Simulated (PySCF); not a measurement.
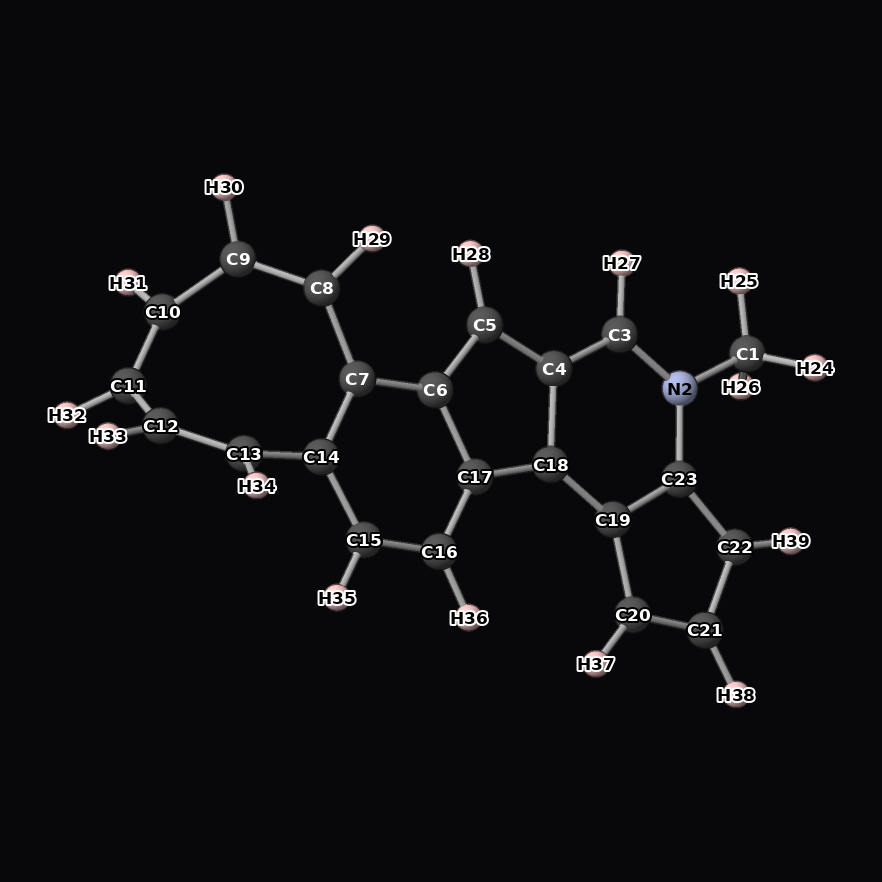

The questions are on isotropic NMR shieldings of the C atoms. The species has charge +1 and is a spin singlet. The computed structure is the end point of a GFN2-xTB optimisation. No frequency run is at hand to confirm it as a minimum. Properties computed with GIAO KT3/pcSseg-1 NMR shielding, non-relativistic, gas phase (PySCF 2.14.0).

Give the isotropic NMR shieldings of the C atoms atom by atom.

| atom | σ (ppm) |
| --- | --- |
| C1 | 141.9 |
| C3 | 55.8 |
| C4 | 60.3 |
| C5 | 36.7 |
| C6 | 46.7 |
| C7 | 39.1 |
| C8 | 61.2 |
| C9 | 44.4 |
| C10 | 56.2 |
| C11 | 53.7 |
| C12 | 49.3 |
| C13 | 56.0 |
| C14 | 40.1 |
| C15 | 51.4 |
| C16 | 60.6 |
| C17 | 53.6 |
| C18 | 49.7 |
| C19 | 53.5 |
| C20 | 65.8 |
| C21 | 50.0 |
| C22 | 61.3 |
| C23 | 53.8 |

Cost: the KT3/pcSseg-1 NMR shielding run behind this (39 atoms in its input) took 65 s on one thread of Intel Xeon Platinum 8488C, with a peak memory of 0.7 GiB. The host was shared with other jobs, which can slow a run.
